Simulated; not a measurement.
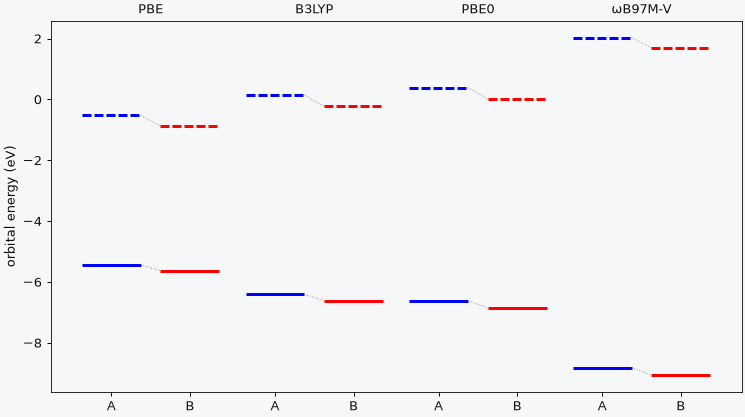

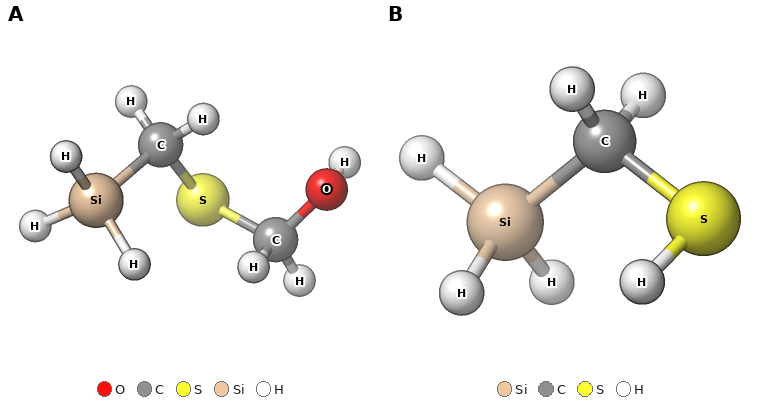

One change: A, C₂H₈OSSi (SMILES OCSC[SiH3]), becomes B, CH₆SSi (SMILES [SiH3]CS). CH₃O (bound through C) on S is replaced by H. HOMO (solid) and LUMO (dashed) computed in def2-TZVPP at PBE0-D4/def2-TZVP geometries, both minima by their frequencies, gas phase. Empty levels above zero depend strongly on the basis.

**What does the change do to HOMO and LUMO?**

PBE: the HOMO falls by 0.19 eV, the LUMO falls by 0.36 eV, and the separation goes from 4.92 to 4.75 eV. B3LYP: the HOMO falls by 0.20 eV, the LUMO falls by 0.37 eV, and the separation goes from 6.55 to 6.38 eV. PBE0: the HOMO falls by 0.22 eV, the LUMO falls by 0.37 eV, and the separation goes from 7.01 to 6.85 eV. ωB97M-V: the HOMO falls by 0.24 eV, the LUMO falls by 0.33 eV, and the separation goes from 10.85 to 10.76 eV.

**Do the functionals agree on the effect?**

They agree on the direction for both levels; the HOMO shift lies between −0.24 and −0.19 eV and the LUMO shift between −0.37 and −0.33 eV, while the separations themselves differ by up to 6.0 eV between functionals.

Caveats: one conformer of each flexible molecule.
